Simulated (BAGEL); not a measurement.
**C2H5NS (SMILES [H]/N=C(/C)S), step by step**

Wanted: a single-point energy (HF/cc-pVDZ), then the energy (NEVPT2(2,2)/cc-pVDZ) of C2H5NS. 

The calculation is run with BAGEL 1.2.2.

1 further run of the same task is left out (it didn't finish).

### 1 The structure to begin with

The species is C2H5NS (9 atoms), meant as a singlet with charge 0. As SMILES, `[H]/N=C(/C)S`. The coordinates come from a PBE0-D4/def2-TZVP relaxation. This is one conformer, not always the lowest.

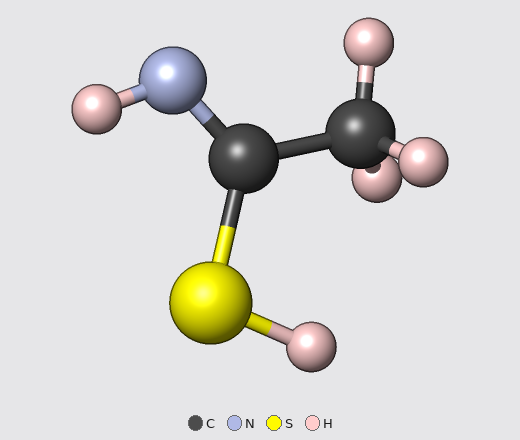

Viewed from a chosen angle; carbon dark grey, nitrogen light blue, sulfur yellow, hydrogen pink.

### 2 The energy at HF/cc-pVDZ (density fitting with cc-pvdz-jkfit) (run 1)

File input.json:

```json
{ "bagel": [

{
  "title": "molecule",
  "basis": "cc-pvdz.json",
  "df_basis": "cc-pvdz-jkfit",
  "geometry": [
    { "atom": "C", "xyz": [  1.01988519,  1.55581152, -0.63948332 ] },
    { "atom": "C", "xyz": [ -0.08277000, -0.98775985, -0.10299007 ] },
    { "atom": "N", "xyz": [  0.70203326, -2.93361084, -1.23682575 ] },
    { "atom": "S", "xyz": [ -2.53506760, -1.11701711,  2.19737354 ] },
    { "atom": "H", "xyz": [  1.83152256,  2.37217320,  1.07487622 ] },
    { "atom": "H", "xyz": [ -0.43709365,  2.84914008, -1.32450904 ] },
    { "atom": "H", "xyz": [  2.48820239,  1.35814617, -2.06736038 ] },
    { "atom": "H", "xyz": [ -0.21127138, -4.53874421, -0.69239565 ] },
    { "atom": "H", "xyz": [ -2.60820000,  1.35436671,  2.75862220 ] }
  ]
},
{
  "title": "hf"
},
{
  "title": "print",
  "file": "orbitals.molden",
  "orbitals": true
}

]}
```

The basis set cc-pVDZ is read from a file made from the Basis Set Exchange's data (not shown).

On the command line:

```
$ BAGEL_NUM_THREADS=1 BAGEL input.json > input.out
```

What it wrote:

```text
* using 1 threads per process

  ===============================================================
  ===============================================================

  *** Geometry ***

  { "atom" : "C", "xyz" : [      1.019885,      1.555812,     -0.639483 ] },
  { "atom" : "C", "xyz" : [     -0.082770,     -0.987760,     -0.102990 ] },
  { "atom" : "N", "xyz" : [      0.702033,     -2.933611,     -1.236826 ] },
  { "atom" : "S", "xyz" : [     -2.535068,     -1.117017,      2.197374 ] },
  { "atom" : "H", "xyz" : [      1.831523,      2.372173,      1.074876 ] },
  { "atom" : "H", "xyz" : [     -0.437094,      2.849140,     -1.324509 ] },
  { "atom" : "H", "xyz" : [      2.488202,      1.358146,     -2.067360 ] },
  { "atom" : "H", "xyz" : [     -0.211271,     -4.538744,     -0.692396 ] },
  { "atom" : "H", "xyz" : [     -2.608200,      1.354367,      2.758622 ] },

  Number of auxiliary basis functions:      437

  Since a DF basis is specified, we compute 2- and 3-index integrals:
    o Being stored without compression. Storage requirement is 0.025 GB

  Number of basis functions:       85
  Number of electrons      :       40

    * METHOD: MOLECULE                             0.15

  *** RHF ***

  === Nuclear Repulsion ===
   154.7656819918

      * DIIS with orbital gradients will be used.

  === RHF iteration (cc-pvdz.json) ===
      0       -530.38934389          0.01694508           0.04
      1       -530.53729998          0.01187405           0.04
      2       -530.61825949          0.00209897           0.04
      3       -530.62217462          0.00093491           0.04
      4       -530.62280813          0.00020983           0.04
      5       -530.62290297          0.00010776           0.04
      6       -530.62292300          0.00004641           0.04
      7       -530.62292679          0.00000887           0.04
      8       -530.62292689          0.00000432           0.04
      9       -530.62292691          0.00000110           0.04
     10       -530.62292691          0.00000037           0.04
     11       -530.62292691          0.00000016           0.04
     12       -530.62292691          0.00000006           0.04
     13       -530.62292691          0.00000002           0.04
     14       -530.62292691          0.00000001           0.04
    * SCF iteration converged.

    * Permanent dipole moment:
           (    0.227108,    -0.743701,    -0.363610) a.u.

    * METHOD: HF                                   0.66

    * METHOD: PRINT                                0.01

  ===============================================================
```

It took 1.1 s on 1 thread of Intel Xeon 6975P-C (Granite Rapids), shared host; peak memory 0.14 GiB.

### 3 A single-point energy at NEVPT2(2,2)/cc-pVDZ (density fitting with cc-pvdz-jkfit) (run 2)

File input.json:

```json
{ "bagel" : [

{
  "title" : "molecule",
  "basis" : "cc-pvdz.json",
  "df_basis" : "cc-pvdz-jkfit",
  "angstrom" : false,
  "geometry" : [
    { "atom" : "C", "xyz" : [     1.01988519,     1.55581152,    -0.63948332 ] },
    { "atom" : "C", "xyz" : [    -0.08277000,    -0.98775985,    -0.10299007 ] },
    { "atom" : "N", "xyz" : [     0.70203326,    -2.93361084,    -1.23682575 ] },
    { "atom" : "S", "xyz" : [    -2.53506760,    -1.11701711,     2.19737354 ] },
    { "atom" : "H", "xyz" : [     1.83152256,     2.37217320,     1.07487622 ] },
    { "atom" : "H", "xyz" : [    -0.43709365,     2.84914008,    -1.32450904 ] },
    { "atom" : "H", "xyz" : [     2.48820239,     1.35814617,    -2.06736038 ] },
    { "atom" : "H", "xyz" : [    -0.21127138,    -4.53874421,    -0.69239565 ] },
    { "atom" : "H", "xyz" : [    -2.60820000,     1.35436671,     2.75862220 ] }
  ]
},

{ "title" : "hf" },

{ "title" : "nevpt2", "nstate" : 1, "nact" : 2, "nclosed" : 19, "active" : [18, 22], "maxiter" : 200, "natocc" : true, "ncore" : 8 }

]}
```

The basis set cc-pVDZ is read from a file made from the Basis Set Exchange's data (not shown).

On the command line:

```
$ BAGEL_NUM_THREADS=1 BAGEL input.json > input.out
```

What it wrote:

```text
* using 1 threads per process

  ===============================================================
  ===============================================================

  *** Geometry ***

  { "atom" : "C", "xyz" : [      1.019885,      1.555812,     -0.639483 ] },
  { "atom" : "C", "xyz" : [     -0.082770,     -0.987760,     -0.102990 ] },
  { "atom" : "N", "xyz" : [      0.702033,     -2.933611,     -1.236826 ] },
  { "atom" : "S", "xyz" : [     -2.535068,     -1.117017,      2.197374 ] },
  { "atom" : "H", "xyz" : [      1.831523,      2.372173,      1.074876 ] },
  { "atom" : "H", "xyz" : [     -0.437094,      2.849140,     -1.324509 ] },
  { "atom" : "H", "xyz" : [      2.488202,      1.358146,     -2.067360 ] },
  { "atom" : "H", "xyz" : [     -0.211271,     -4.538744,     -0.692396 ] },
  { "atom" : "H", "xyz" : [     -2.608200,      1.354367,      2.758622 ] },

  Number of auxiliary basis functions:      437

  Since a DF basis is specified, we compute 2- and 3-index integrals:
    o Being stored without compression. Storage requirement is 0.025 GB

  Number of basis functions:       85
  Number of electrons      :       40

    * METHOD: MOLECULE                             0.13

  *** RHF ***

  === Nuclear Repulsion ===
   154.7656819918

      * DIIS with orbital gradients will be used.

  === RHF iteration (cc-pvdz.json) ===
      0       -530.38934389          0.01694508           0.04
      1       -530.53729998          0.01187405           0.04
      2       -530.61825949          0.00209897           0.04
      3       -530.62217462          0.00093491           0.04
      4       -530.62280813          0.00020983           0.04
      5       -530.62290297          0.00010776           0.04
      6       -530.62292300          0.00004641           0.04
      7       -530.62292679          0.00000887           0.03
      8       -530.62292689          0.00000432           0.03
      9       -530.62292691          0.00000110           0.03
     10       -530.62292691          0.00000037           0.03
     11       -530.62292691          0.00000016           0.03
     12       -530.62292691          0.00000006           0.03
     13       -530.62292691          0.00000002           0.03
     14       -530.62292691          0.00000001           0.04
    * SCF iteration converged.

    * Permanent dipole moment:
           (    0.227108,    -0.743701,    -0.363610) a.u.

    * METHOD: HF                                   0.62

    * freezing 8 orbitals
  ---------------------------
      CASSCF calculation
  ---------------------------

    ==== Active orbitals : =====
         Orbital 18
         Orbital 22
    ============================

    * nstate   :      1
    * nclosed  :     19
    * nact     :      2
    * nvirt    :     64
  === CASSCF iteration (cc-pvdz.json) ===

    * Using the second-order algorithm

      0  0      -530.62832950     8.00e-04      0.01

      1  0      -530.64851378     1.78e-03      0.20

      2  0      -530.65236800     5.23e-04      0.20

      3  0      -530.65249580     2.38e-04      0.23

      4  0      -530.65250635     9.84e-05      0.21

      5  0      -530.65250785     3.89e-05      0.23

      6  0      -530.65250808     1.52e-05      0.26

      7  0      -530.65250811     5.90e-06      0.21

      8  0      -530.65250812     2.30e-06      0.23

      9  0      -530.65250812     8.92e-07      0.21

     10  0      -530.65250812     3.47e-07      0.20

     11  0      -530.65250812     1.35e-07      0.19

     12  0      -530.65250812     5.23e-08      0.19

     13  0      -530.65250812     2.03e-08      0.17

     14  0      -530.65250812     7.90e-09      0.15

    * Second-order optimization converged. *

     guess   0:   closed 1.                   open ..

  === FCI iteration ===

      0  0      -530.62159056     7.72e-02      0.00
      1  0      -530.65223248     6.05e-03      0.00
      2  0 *    -530.65250812     1.64e-15      0.00

     * ci vector, state   0, <S^2> = 0.0000
       2.     0.9804667216
       .2    -0.1966850474

  === DF-NEVPT2 calculation ===

    * 3-index integral transformation done
    * assembly done

      NEVPT2 correlation energy:   -0.5449643489      0.13

          (+0)     -0.4211868374
          (+0)'    -0.0453812151
          (+1)     -0.0179851462
          (+1)'    -0.0000000000
          (+2)     -0.0013461406
          (-1)     -0.0544227941
          (-1)'     0.0000000000
          (-2)     -0.0046422154

      NEVPT2 total energy:       -531.1974724679

    * METHOD: NEVPT2                               3.20

  ===============================================================
```

It took 4.5 s on 1 thread of Intel Xeon 6975P-C (Granite Rapids), shared host; peak memory 0.14 GiB.

### 4 Results

```
                                quantity          value
         run 1, HF/cc-pVDZ: total energy  -530.62293 Eh
        run 1, HF/cc-pVDZ: dipole moment         2.18 D
          run 1, HF/cc-pVDZ: HOMO energy       -9.93 eV
          run 1, HF/cc-pVDZ: LUMO energy        3.90 eV
        run 1, HF/cc-pVDZ: HOMO–LUMO gap       13.83 eV
run 2, NEVPT2(2,2)/cc-pVDZ: total energy  -531.19747 Eh
```
